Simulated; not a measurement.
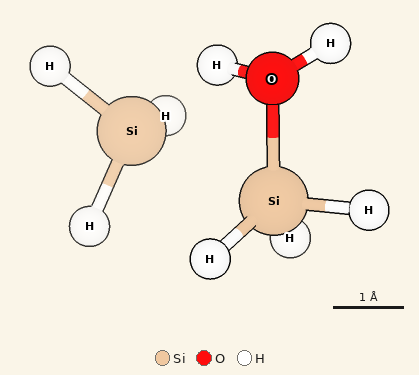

Fig. 1: The input geometry (ball-and-stick view, seen at a tilt).

Molecular dynamics of Si₂H₈O (part 1 of 5)

Si₂H₈O, computed with RKS LDA/6-31G*.

It belongs to a series of runs on one base structure; here: dynamics from the highest image of the converged band.

### Input
```yaml
crystal:
  periodic: [false, false, false]
  atoms:
    - { symbol: Si, position_ang: [0.084717, -0.078723, 0.022128] }
    - { symbol: O, position_ang: [-0.149378, 0.207526, 1.854781] }
    - { symbol: H, position_ang: [-1.09201, 0.237965, 2.162593] }
    - { symbol: H, position_ang: [1.349613, 0.559097, -0.445705] }
    - { symbol: H, position_ang: [-1.016444, 0.939821, -0.214253] }
    - { symbol: H, position_ang: [-0.370366, -1.23049, -0.83436] }
    - { symbol: Si, position_ang: [1.415943, -2.20523, 1.041909] }
    - { symbol: H, position_ang: [0.542106, -3.423443, 0.862256] }
    - { symbol: H, position_ang: [2.303002, -2.173072, -0.178616] }
    - { symbol: H, position_ang: [2.350515, -2.542553, 2.184959] }
    - { symbol: H, position_ang: [0.369906, -0.739797, 2.025909] }
basis:
  gaussian: { orbitals: "6-31G*" }
hamiltonian:
  xc: lda
md:
  timestep: 0.5
  n_steps: 200
  ensemble: nve
  temperature: 300.0
  initial_velocities: maxwell_boltzmann
  seed: 2210
```

Launch command:
```bash
dft run input.yaml --threads 1 --pin off --max-ram 2048MiB --backend cpu --events-out ev --progress --plain --runs-dir out
```

### Log
```
Engine: dft, aarch64-unknown-linux-gnu
Functional definition: SPW92
  exchange = slater_x
  correlation = pw_c
915 factors; their error is unknown
mean field evaluation 1: about -17845.5484 eV, gradient 4.3e1 eV
mean field evaluation 2: about -17837.3015 eV, gradient 8.2e1 eV
mean field evaluation 4: about -17849.3498 eV, gradient 3.0e0 eV
mean field evaluation 8: about -17849.3852 eV, gradient 5.1e-2 eV
mean field evaluation 16: about -17849.3097 eV, gradient 3.6e-5 eV
mean field -17849.30973135 eV, -655.9500339304 hartree, gradient 3.6e-5 eV, S^2 0.000000; 0 other end points of the search recorded, 0 dependent functions left out
the calculation of the forces begins
reference -17849.30976844 eV, -655.9500352935 hartree; 22, 22 occupied and 47, 47 virtual orbitals, 915 factors
md step     0: t =     0.00 fs  T =   300.0 K  F+E_penalty+E_count = -17849.30973135 eV  E_kin = 0.349002 eV  conserved = -17848.96072935 eV  (25 SCF iters)
these checks for a lower state are left out or cut short: starts, cluster_reference, orbital_swaps, neighbouring_geometries, increment
915 factors; their error is unknown
mean field -17849.30551701 eV, -655.9498790563 hartree, gradient 7.8e-5 eV, S^2 0.000000; 0 other end points of the search recorded, 0 dependent functions left out
the calculation of the forces begins
reference -17849.30555407 eV, -655.9498804181 hartree; 22, 22 occupied and 47, 47 virtual orbitals, 915 factors
md step     1: t =     0.50 fs  T =   296.4 K  F+E_penalty+E_count = -17849.30551701 eV  E_kin = 0.344828 eV  conserved = -17848.96068932 eV  (26 SCF iters)
[... from here on the SCF iterations and repeated set-up lines of each step are left out, up to the last step ...]
md step     2: t =     1.00 fs  T =   286.2 K  F+E_penalty+E_count = -17849.29352545 eV  E_kin = 0.332954 eV  conserved = -17848.96057146 eV  (25 SCF iters)
md step     3: t =     1.50 fs  T =   271.0 K  F+E_penalty+E_count = -17849.27562450 eV  E_kin = 0.315227 eV  conserved = -17848.96039777 eV  (26 SCF iters)
md step     4: t =     2.00 fs  T =   253.0 K  F+E_penalty+E_count = -17849.25455816 eV  E_kin = 0.294357 eV  conserved = -17848.96020146 eV  (24 SCF iters)
md step     5: t =     2.50 fs  T =   235.0 K  F+E_penalty+E_count = -17849.23342946 eV  E_kin = 0.273412 eV  conserved = -17848.96001770 eV  (24 SCF iters)
md step     6: t =     3.00 fs  T =   219.4 K  F+E_penalty+E_count = -17849.21514833 eV  E_kin = 0.255272 eV  conserved = -17848.95987592 eV  (24 SCF iters)
md step     7: t =     3.50 fs  T =   208.2 K  F+E_penalty+E_count = -17849.20197317 eV  E_kin = 0.242181 eV  conserved = -17848.95979203 eV  (24 SCF iters)
md step     8: t =     4.00 fs  T =   202.4 K  F+E_penalty+E_count = -17849.19524607 eV  E_kin = 0.235477 eV  conserved = -17848.95976860 eV  (25 SCF iters)
md step     9: t =     4.50 fs  T =   202.5 K  F+E_penalty+E_count = -17849.19534351 eV  E_kin = 0.235547 eV  conserved = -17848.95979622 eV  (25 SCF iters)
md step    10: t =     5.00 fs  T =   208.0 K  F+E_penalty+E_count = -17849.20181464 eV  E_kin = 0.241957 eV  conserved = -17848.95985738 eV  (25 SCF iters)
md step    11: t =     5.50 fs  T =   218.1 K  F+E_penalty+E_count = -17849.21364262 eV  E_kin = 0.253710 eV  conserved = -17848.95993266 eV  (23 SCF iters)
md step    12: t =     6.00 fs  T =   231.7 K  F+E_penalty+E_count = -17849.22955057 eV  E_kin = 0.269547 eV  conserved = -17848.96000308 eV  (25 SCF iters)
md step    13: t =     6.50 fs  T =   247.8 K  F+E_penalty+E_count = -17849.24829832 eV  E_kin = 0.288244 eV  conserved = -17848.96005444 eV  (25 SCF iters)
md step    14: t =     7.00 fs  T =   265.5 K  F+E_penalty+E_count = -17849.26892422 eV  E_kin = 0.308848 eV  conserved = -17848.96007579 eV  (24 SCF iters)
md step    15: t =     7.50 fs  T =   284.4 K  F+E_penalty+E_count = -17849.29092716 eV  E_kin = 0.330866 eV  conserved = -17848.96006152 eV  (24 SCF iters)
md step    16: t =     8.00 fs  T =   304.6 K  F+E_penalty+E_count = -17849.31438187 eV  E_kin = 0.354372 eV  conserved = -17848.96000944 eV  (24 SCF iters)
md step    17: t =     8.50 fs  T =   326.7 K  F+E_penalty+E_count = -17849.33999768 eV  E_kin = 0.380075 eV  conserved = -17848.95992256 eV  (24 SCF iters)
md step    18: t =     9.00 fs  T =   351.8 K  F+E_penalty+E_count = -17849.36910550 eV  E_kin = 0.409296 eV  conserved = -17848.95980997 eV  (25 SCF iters)
md step    19: t =     9.50 fs  T =   381.5 K  F+E_penalty+E_count = -17849.40354194 eV  E_kin = 0.443850 eV  conserved = -17848.95969178 eV  (24 SCF iters)
md step    20: t =    10.00 fs  T =   417.6 K  F+E_penalty+E_count = -17849.44536995 eV  E_kin = 0.485768 eV  conserved = -17848.95960209 eV  (26 SCF iters)
md step    21: t =    10.50 fs  T =   461.4 K  F+E_penalty+E_count = -17849.49638077 eV  E_kin = 0.536788 eV  conserved = -17848.95959233 eV  (24 SCF iters)
md step    22: t =    11.00 fs  T =   513.7 K  F+E_penalty+E_count = -17849.55734335 eV  E_kin = 0.597617 eV  conserved = -17848.95972668 eV  (23 SCF iters)
md step    23: t =    11.50 fs  T =   573.3 K  F+E_penalty+E_count = -17849.62706162 eV  E_kin = 0.666990 eV  conserved = -17848.96007179 eV  (24 SCF iters)
md step    24: t =    12.00 fs  T =   636.7 K  F+E_penalty+E_count = -17849.70142442 eV  E_kin = 0.740751 eV  conserved = -17848.96067347 eV  (23 SCF iters)
md step    25: t =    12.50 fs  T =   697.4 K  F+E_penalty+E_count = -17849.77280798 eV  E_kin = 0.811287 eV  conserved = -17848.96152146 eV  (23 SCF iters)
md step    26: t =    13.00 fs  T =   746.0 K  F+E_penalty+E_count = -17849.83036835 eV  E_kin = 0.867865 eV  conserved = -17848.96250301 eV  (24 SCF iters)
md step    27: t =    13.50 fs  T =   772.4 K  F+E_penalty+E_count = -17849.86189919 eV  E_kin = 0.898540 eV  conserved = -17848.96335895 eV  (24 SCF iters)
md step    28: t =    14.00 fs  T =   768.6 K  F+E_penalty+E_count = -17849.85782805 eV  E_kin = 0.894140 eV  conserved = -17848.96368771 eV  (24 SCF iters)
md step    29: t =    14.50 fs  T =   734.1 K  F+E_penalty+E_count = -17849.81712069 eV  E_kin = 0.854046 eV  conserved = -17848.96307509 eV  (23 SCF iters)
md step    30: t =    15.00 fs  T =   680.4 K  F+E_penalty+E_count = -17849.75295213 eV  E_kin = 0.791548 eV  conserved = -17848.96140398 eV  (23 SCF iters)
md step    31: t =    15.50 fs  T =   631.3 K  F+E_penalty+E_count = -17849.69357483 eV  E_kin = 0.734371 eV  conserved = -17848.95920393 eV  (24 SCF iters)
md step    32: t =    16.00 fs  T =   615.6 K  F+E_penalty+E_count = -17849.67374343 eV  E_kin = 0.716139 eV  conserved = -17848.95760440 eV  (22 SCF iters)
md step    33: t =    16.50 fs  T =   653.6 K  F+E_penalty+E_count = -17849.71799306 eV  E_kin = 0.760383 eV  conserved = -17848.95760960 eV  (22 SCF iters)
md step    34: t =    17.00 fs  T =   745.3 K  F+E_penalty+E_count = -17849.82625239 eV  E_kin = 0.867010 eV  conserved = -17848.95924288 eV  (23 SCF iters)
md step    35: t =    17.50 fs  T =   869.9 K  F+E_penalty+E_count = -17849.97353563 eV  E_kin = 1.012001 eV  conserved = -17848.96153464 eV  (22 SCF iters)
md step    36: t =    18.00 fs  T =   997.6 K  F+E_penalty+E_count = -17850.12388343 eV  E_kin = 1.160520 eV  conserved = -17848.96336298 eV  (22 SCF iters)
md step    37: t =    18.50 fs  T =  1102.7 K  F+E_penalty+E_count = -17850.24700514 eV  E_kin = 1.282820 eV  conserved = -17848.96418471 eV  (23 SCF iters)
md step    38: t =    19.00 fs  T =  1171.6 K  F+E_penalty+E_count = -17850.32708162 eV  E_kin = 1.362991 eV  conserved = -17848.96409054 eV  (22 SCF iters)
md step    39: t =    19.50 fs  T =  1202.4 K  F+E_penalty+E_count = -17850.36229731 eV  E_kin = 1.398834 eV  conserved = -17848.96346307 eV  (22 SCF iters)
md step    40: t =    20.00 fs  T =  1200.8 K  F+E_penalty+E_count = -17850.35964125 eV  E_kin = 1.396974 eV  conserved = -17848.96266739 eV  (23 SCF iters)
md step    41: t =    20.50 fs  T =  1175.6 K  F+E_penalty+E_count = -17850.32950456 eV  E_kin = 1.367574 eV  conserved = -17848.96193060 eV  (22 SCF iters)
md step    42: t =    21.00 fs  T =  1135.3 K  F+E_penalty+E_count = -17850.28210946 eV  E_kin = 1.320764 eV  conserved = -17848.96134593 eV  (23 SCF iters)
md step    43: t =    21.50 fs  T =  1087.4 K  F+E_penalty+E_count = -17850.22589839 eV  E_kin = 1.264982 eV  conserved = -17848.96091684 eV  (24 SCF iters)
md step    44: t =    22.00 fs  T =  1037.2 K  F+E_penalty+E_count = -17850.16727228 eV  E_kin = 1.206663 eV  conserved = -17848.96060897 eV  (23 SCF iters)
md step    45: t =    22.50 fs  T =   989.0 K  F+E_penalty+E_count = -17850.11097852 eV  E_kin = 1.150600 eV  conserved = -17848.96037829 eV  (23 SCF iters)
md step    46: t =    23.00 fs  T =   946.0 K  F+E_penalty+E_count = -17850.06068131 eV  E_kin = 1.100490 eV  conserved = -17848.96019087 eV  (23 SCF iters)
md step    47: t =    23.50 fs  T =   910.7 K  F+E_penalty+E_count = -17850.01943168 eV  E_kin = 1.059405 eV  conserved = -17848.96002704 eV  (24 SCF iters)
md step    48: t =    24.00 fs  T =   885.4 K  F+E_penalty+E_count = -17849.98993383 eV  E_kin = 1.030051 eV  conserved = -17848.95988241 eV  (24 SCF iters)
md step    49: t =    24.50 fs  T =   872.3 K  F+E_penalty+E_count = -17849.97458857 eV  E_kin = 1.014823 eV  conserved = -17848.95976516 eV  (23 SCF iters)
md step    50: t =    25.00 fs  T =   873.0 K  F+E_penalty+E_count = -17849.97534660 eV  E_kin = 1.015653 eV  conserved = -17848.95969362 eV  (24 SCF iters)
md step    51: t =    25.50 fs  T =   888.6 K  F+E_penalty+E_count = -17849.99341298 eV  E_kin = 1.033719 eV  conserved = -17848.95969413 eV  (24 SCF iters)
md step    52: t =    26.00 fs  T =   918.9 K  F+E_penalty+E_count = -17850.02884211 eV  E_kin = 1.069044 eV  conserved = -17848.95979782 eV  (24 SCF iters)
md step    53: t =    26.50 fs  T =   962.8 K  F+E_penalty+E_count = -17850.08006838 eV  E_kin = 1.120030 eV  conserved = -17848.96003838 eV  (23 SCF iters)
md step    54: t =    27.00 fs  T =  1016.9 K  F+E_penalty+E_count = -17850.14343006 eV  E_kin = 1.182985 eV  conserved = -17848.96044543 eV  (22 SCF iters)
md step    55: t =    27.50 fs  T =  1076.0 K  F+E_penalty+E_count = -17850.21279256 eV  E_kin = 1.251760 eV  conserved = -17848.96103250 eV  (22 SCF iters)
md step    56: t =    28.00 fs  T =  1132.7 K  F+E_penalty+E_count = -17850.27944689 eV  E_kin = 1.317665 eV  conserved = -17848.96178217 eV  (23 SCF iters)
md step    57: t =    28.50 fs  T =  1177.6 K  F+E_penalty+E_count = -17850.33253647 eV  E_kin = 1.369919 eV  conserved = -17848.96261728 eV  (22 SCF iters)
md step    58: t =    29.00 fs  T =  1200.9 K  F+E_penalty+E_count = -17850.36040373 eV  E_kin = 1.397034 eV  conserved = -17848.96336960 eV  (22 SCF iters)
md step    59: t =    29.50 fs  T =  1194.4 K  F+E_penalty+E_count = -17850.35327422 eV  E_kin = 1.389505 eV  conserved = -17848.96376946 eV  (22 SCF iters)
md step    60: t =    30.00 fs  T =  1155.2 K  F+E_penalty+E_count = -17850.30735763 eV  E_kin = 1.343864 eV  conserved = -17848.96349360 eV  (22 SCF iters)
md step    61: t =    30.50 fs  T =  1089.2 K  F+E_penalty+E_count = -17850.22944256 eV  E_kin = 1.267099 eV  conserved = -17848.96234398 eV  (22 SCF iters)
md step    62: t =    31.00 fs  T =  1013.3 K  F+E_penalty+E_count = -17850.13930757 eV  E_kin = 1.178799 eV  conserved = -17848.96050845 eV  (22 SCF iters)
md step    63: t =    31.50 fs  T =   952.1 K  F+E_penalty+E_count = -17850.06628447 eV  E_kin = 1.107596 eV  conserved = -17848.95868799 eV  (22 SCF iters)
md step    64: t =    32.00 fs  T =   929.0 K  F+E_penalty+E_count = -17850.03856612 eV  E_kin = 1.080775 eV  conserved = -17848.95779136 eV  (22 SCF iters)
md step    65: t =    32.50 fs  T =   955.6 K  F+E_penalty+E_count = -17850.06992674 eV  E_kin = 1.111642 eV  conserved = -17848.95828454 eV  (24 SCF iters)
md step    66: t =    33.00 fs  T =  1025.6 K  F+E_penalty+E_count = -17850.15297208 eV  E_kin = 1.193155 eV  conserved = -17848.95981756 eV  (22 SCF iters)
md step    67: t =    33.50 fs  T =  1119.6 K  F+E_penalty+E_count = -17850.26406283 eV  E_kin = 1.302516 eV  conserved = -17848.96154650 eV  (22 SCF iters)
md step    68: t =    34.00 fs  T =  1214.4 K  F+E_penalty+E_count = -17850.37554478 eV  E_kin = 1.412771 eV  conserved = -17848.96277336 eV  (22 SCF iters)
md step    69: t =    34.50 fs  T =  1292.0 K  F+E_penalty+E_count = -17850.46636029 eV  E_kin = 1.503089 eV  conserved = -17848.96327146 eV  (22 SCF iters)
md step    70: t =    35.00 fs  T =  1343.4 K  F+E_penalty+E_count = -17850.52607219 eV  E_kin = 1.562887 eV  conserved = -17848.96318485 eV  (22 SCF iters)
md step    71: t =    35.50 fs  T =  1367.2 K  F+E_penalty+E_count = -17850.55333013 eV  E_kin = 1.590554 eV  conserved = -17848.96277608 eV  (22 SCF iters)
md step    72: t =    36.00 fs  T =  1366.7 K  F+E_penalty+E_count = -17850.55224873 eV  E_kin = 1.589992 eV  conserved = -17848.96225707 eV  (23 SCF iters)
md step    73: t =    36.50 fs  T =  1347.4 K  F+E_penalty+E_count = -17850.52924381 eV  E_kin = 1.567497 eV  conserved = -17848.96174693 eV  (23 SCF iters)
md step    74: t =    37.00 fs  T =  1315.0 K  F+E_penalty+E_count = -17850.49113771 eV  E_kin = 1.529846 eV  conserved = -17848.96129158 eV  (23 SCF iters)
md step    75: t =    37.50 fs  T =  1275.1 K  F+E_penalty+E_count = -17850.44432148 eV  E_kin = 1.483421 eV  conserved = -17848.96090008 eV  (23 SCF iters)
md step    76: t =    38.00 fs  T =  1232.6 K  F+E_penalty+E_count = -17850.39447672 eV  E_kin = 1.433904 eV  conserved = -17848.96057252 eV  (23 SCF iters)
md step    77: t =    38.50 fs  T =  1191.6 K  F+E_penalty+E_count = -17850.34648377 eV  E_kin = 1.386178 eV  conserved = -17848.96030597 eV  (24 SCF iters)
md step    78: t =    39.00 fs  T =  1155.5 K  F+E_penalty+E_count = -17850.30439119 eV  E_kin = 1.344295 eV  conserved = -17848.96009579 eV  (23 SCF iters)
md step    79: t =    39.50 fs  T =  1127.4 K  F+E_penalty+E_count = -17850.27144278 eV  E_kin = 1.311510 eV  conserved = -17848.95993232 eV  (23 SCF iters)
md step    80: t =    40.00 fs  T =  1109.2 K  F+E_penalty+E_count = -17850.25018770 eV  E_kin = 1.290383 eV  conserved = -17848.95980489 eV  (23 SCF iters)
md step    81: t =    40.50 fs  T =  1102.8 K  F+E_penalty+E_count = -17850.24261989 eV  E_kin = 1.282912 eV  conserved = -17848.95970755 eV  (24 SCF iters)
md step    82: t =    41.00 fs  T =  1109.4 K  F+E_penalty+E_count = -17850.25024216 eV  E_kin = 1.290593 eV  conserved = -17848.95964946 eV  (24 SCF iters)
md step    83: t =    41.50 fs  T =  1129.7 K  F+E_penalty+E_count = -17850.27393294 eV  E_kin = 1.314279 eV  conserved = -17848.95965431 eV  (24 SCF iters)
md step    84: t =    42.00 fs  T =  1163.7 K  F+E_penalty+E_count = -17850.31358332 eV  E_kin = 1.353824 eV  conserved = -17848.95975914 eV  (24 SCF iters)
md step    85: t =    42.50 fs  T =  1209.9 K  F+E_penalty+E_count = -17850.36754388 eV  E_kin = 1.407536 eV  conserved = -17848.96000801 eV  (23 SCF iters)
md step    86: t =    43.00 fs  T =  1264.9 K  F+E_penalty+E_count = -17850.43200129 eV  E_kin = 1.471563 eV  conserved = -17848.96043850 eV  (24 SCF iters)
md step    87: t =    43.50 fs  T =  1323.3 K  F+E_penalty+E_count = -17850.50047453 eV  E_kin = 1.539407 eV  conserved = -17848.96106795 eV  (22 SCF iters)
md step    88: t =    44.00 fs  T =  1376.9 K  F+E_penalty+E_count = -17850.56366668 eV  E_kin = 1.601794 eV  conserved = -17848.96187283 eV  (22 SCF iters)
md step    89: t =    44.50 fs  T =  1415.9 K  F+E_penalty+E_count = -17850.60998697 eV  E_kin = 1.647227 eV  conserved = -17848.96275987 eV  (22 SCF iters)
md step    90: t =    45.00 fs  T =  1430.0 K  F+E_penalty+E_count = -17850.62714055 eV  E_kin = 1.663601 eV  conserved = -17848.96353981 eV  (22 SCF iters)
md step    91: t =    45.50 fs  T =  1410.8 K  F+E_penalty+E_count = -17850.60514064 eV  E_kin = 1.641218 eV  conserved = -17848.96392230 eV  (22 SCF iters)
md step    92: t =    46.00 fs  T =  1355.7 K  F+E_penalty+E_count = -17850.54070207 eV  E_kin = 1.577125 eV  conserved = -17848.96357748 eV  (22 SCF iters)
md step    93: t =    46.50 fs  T =  1271.8 K  F+E_penalty+E_count = -17850.44191356 eV  E_kin = 1.479591 eV  conserved = -17848.96232232 eV  (22 SCF iters)
md step    94: t =    47.00 fs  T =  1177.6 K  F+E_penalty+E_count = -17850.33038655 eV  E_kin = 1.370005 eV  conserved = -17848.96038128 eV  (22 SCF iters)
md step    95: t =    47.50 fs  T =  1099.2 K  F+E_penalty+E_count = -17850.23723223 eV  E_kin = 1.278735 eV  conserved = -17848.95849713 eV  (22 SCF iters)
md step    96: t =    48.00 fs  T =  1060.8 K  F+E_penalty+E_count = -17850.19171319 eV  E_kin = 1.234112 eV  conserved = -17848.95760129 eV  (22 SCF iters)
md step    97: t =    48.50 fs  T =  1074.0 K  F+E_penalty+E_count = -17850.20761534 eV  E_kin = 1.249468 eV  conserved = -17848.95814728 eV  (22 SCF iters)
md step    98: t =    49.00 fs  T =  1132.0 K  F+E_penalty+E_count = -17850.27668746 eV  E_kin = 1.316940 eV  conserved = -17848.95974742 eV  (22 SCF iters)
md step    99: t =    49.50 fs  T =  1214.3 K  F+E_penalty+E_count = -17850.37415178 eV  E_kin = 1.412631 eV  conserved = -17848.96152075 eV  (22 SCF iters)
md step   100: t =    50.00 fs  T =  1296.9 K  F+E_penalty+E_count = -17850.47153858 eV  E_kin = 1.508788 eV  conserved = -17848.96275060 eV  (22 SCF iters)
md step   101: t =    50.50 fs  T =  1362.0 K  F+E_penalty+E_count = -17850.54762776 eV  E_kin = 1.584415 eV  conserved = -17848.96321316 eV  (22 SCF iters)
md step   102: t =    51.00 fs  T =  1400.6 K  F+E_penalty+E_count = -17850.59246696 eV  E_kin = 1.629400 eV  conserved = -17848.96306731 eV  (22 SCF iters)
md step   103: t =    51.50 fs  T =  1412.3 K  F+E_penalty+E_count = -17850.60560937 eV  E_kin = 1.643013 eV  conserved = -17848.96259635 eV  (22 SCF iters)
md step   104: t =    52.00 fs  T =  1401.2 K  F+E_penalty+E_count = -17850.59216168 eV  E_kin = 1.630129 eV  conserved = -17848.96203270 eV  (22 SCF iters)
md step   105: t =    52.50 fs  T =  1373.5 K  F+E_penalty+E_count = -17850.55929767 eV  E_kin = 1.597790 eV  conserved = -17848.96150758 eV  (22 SCF iters)
md step   106: t =    53.00 fs  T =  1335.0 K  F+E_penalty+E_count = -17850.51415816 eV  E_kin = 1.553091 eV  conserved = -17848.96106707 eV  (23 SCF iters)
md step   107: t =    53.50 fs  T =  1291.4 K  F+E_penalty+E_count = -17850.46299671 eV  E_kin = 1.502288 eV  conserved = -17848.96070855 eV  (23 SCF iters)
md step   108: t =    54.00 fs  T =  1247.0 K  F+E_penalty+E_count = -17850.41108455 eV  E_kin = 1.450674 eV  conserved = -17848.96041091 eV  (24 SCF iters)
md step   109: t =    54.50 fs  T =  1205.8 K  F+E_penalty+E_count = -17850.36293353 eV  E_kin = 1.402780 eV  conserved = -17848.96015307 eV  (24 SCF iters)
md step   110: t =    55.00 fs  T =  1171.3 K  F+E_penalty+E_count = -17850.32254552 eV  E_kin = 1.362621 eV  conserved = -17848.95992445 eV  (24 SCF iters)
md step   111: t =    55.50 fs  T =  1146.5 K  F+E_penalty+E_count = -17850.29352383 eV  E_kin = 1.333796 eV  conserved = -17848.95972825 eV  (24 SCF iters)
md step   112: t =    56.00 fs  T =  1134.2 K  F+E_penalty+E_count = -17850.27898838 eV  E_kin = 1.319410 eV  conserved = -17848.95957806 eV  (24 SCF iters)
md step   113: t =    56.50 fs  T =  1136.2 K  F+E_penalty+E_count = -17850.28132890 eV  E_kin = 1.321834 eV  conserved = -17848.95949517 eV  (24 SCF iters)
md step   114: t =    57.00 fs  T =  1153.9 K  F+E_penalty+E_count = -17850.30187097 eV  E_kin = 1.342371 eV  conserved = -17848.95950030 eV  (24 SCF iters)
md step   115: t =    57.50 fs  T =  1187.1 K  F+E_penalty+E_count = -17850.34055317 eV  E_kin = 1.380943 eV  conserved = -17848.95960991 eV  (24 SCF iters)
md step   116: t =    58.00 fs  T =  1234.2 K  F+E_penalty+E_count = -17850.39566870 eV  E_kin = 1.435830 eV  conserved = -17848.95983885 eV  (23 SCF iters)
md step   117: t =    58.50 fs  T =  1292.4 K  F+E_penalty+E_count = -17850.46366628 eV  E_kin = 1.503466 eV  conserved = -17848.96020052 eV  (23 SCF iters)
md step   118: t =    59.00 fs  T =  1356.7 K  F+E_penalty+E_count = -17850.53899864 eV  E_kin = 1.578294 eV  conserved = -17848.96070488 eV  (23 SCF iters)
```

A run of the LDA/6-31G* dynamics calculation behind this (11 atoms in its input) took 4.2 min of wall time on one thread of Arm Neoverse V2, with a peak memory of 0.1 GiB. The host was shared, so the time is rough. The program was a development build.
